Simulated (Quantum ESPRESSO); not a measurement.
# Bands of MgO along high-symmetry lines

A single layer of MgO with a hexagonal cell, flat, with a = 3.301 Å in the plane. The plot shows bands taken from a PBE calculation by Quantum ESPRESSO (a plane-wave cutoff of 1034 eV). Dots are the computed points. Zero is the top of the valence band.

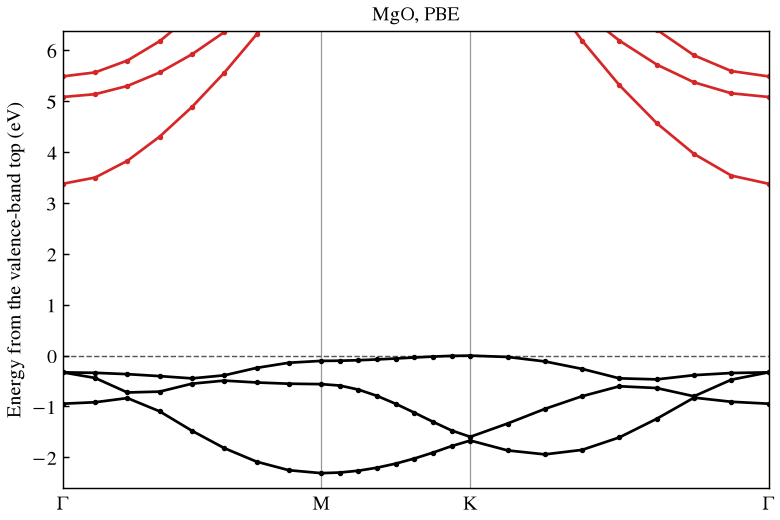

## Questions

1. Where on the path is the highest filled state?
2. Where does the lowest empty state lie?
3. Is the gap on this path direct, and how large is it?

## Answers

1. At K.
2. At Γ.
3. Indirect, 3.38 eV; the smallest vertical gap is 3.71 eV.

PBE as a rule gives too small a gap, so the measured one is probably larger.

Measured cost of this study's runs, whether or not they are used above (Quantum ESPRESSO's pw.x, PBE, MgO, 2 atoms, cutoff 76 Ry), all on 4 MPI ranks of Intel Xeon Platinum 8259CL at 2.50GHz (Skylake/Cascade Lake), shared host:

| run | k-mesh | wall time |
| --- | --- | --- |
| SCF | 12×12×1 | 15 s |
| bands at fixed density | – | 7.2 s |

Each time is that of one step. Some steps read the files of earlier runs, which need not all be listed here.

[This study's Quantum ESPRESSO runs used version 7.5.]
